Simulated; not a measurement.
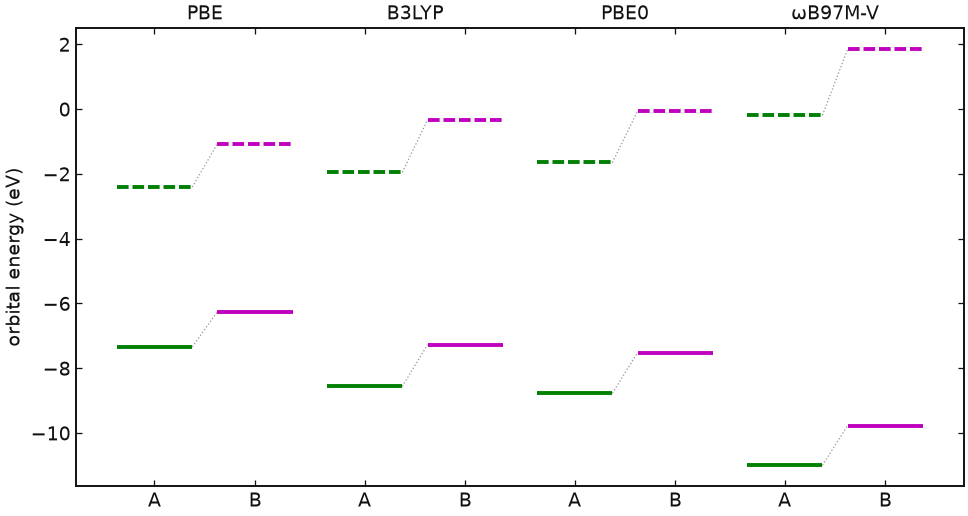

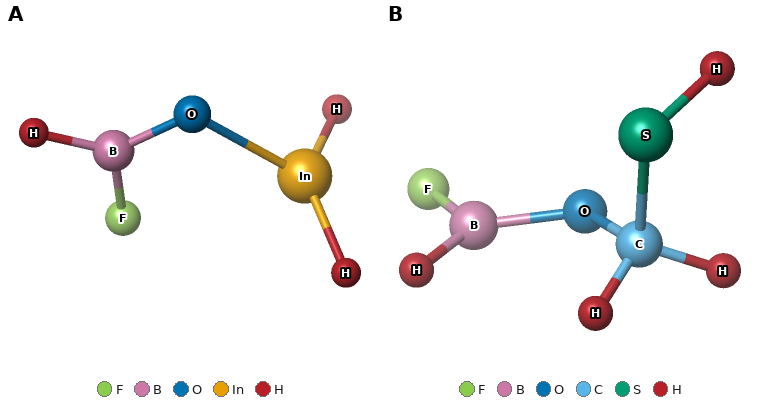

One change: A, InBH₃OF (SMILES FB[O][InH2]), becomes B, CH₄BFOS (SMILES FBOCS). InH₂ on O is replaced by CH₃S (bound through C). HOMO (solid) and LUMO (dashed) computed in def2-TZVPP at PBE0-D4/def2-TZVP geometries, both minima by their frequencies, gas phase. Empty levels above zero depend strongly on the basis.

What does the change do to HOMO and LUMO?

PBE: the HOMO rises by 1.09 eV, the LUMO rises by 1.34 eV, and the separation goes from 4.93 to 5.18 eV. B3LYP: the HOMO rises by 1.29 eV, the LUMO rises by 1.62 eV, and the separation goes from 6.61 to 6.94 eV. PBE0: the HOMO rises by 1.25 eV, the LUMO rises by 1.59 eV, and the separation goes from 7.12 to 7.46 eV. ωB97M-V: the HOMO rises by 1.23 eV, the LUMO rises by 2.04 eV, and the separation goes from 10.81 to 11.62 eV.

Do the functionals agree on the effect?

They agree on the direction for both levels; the HOMO shift lies between 1.09 and 1.29 eV and the LUMO shift between 1.34 and 2.04 eV, while the separations themselves differ by up to 6.4 eV between functionals.

Note: core potentials past krypton; spin-orbit coupling is left out, and with In it can shift these values; one conformer of each flexible molecule.
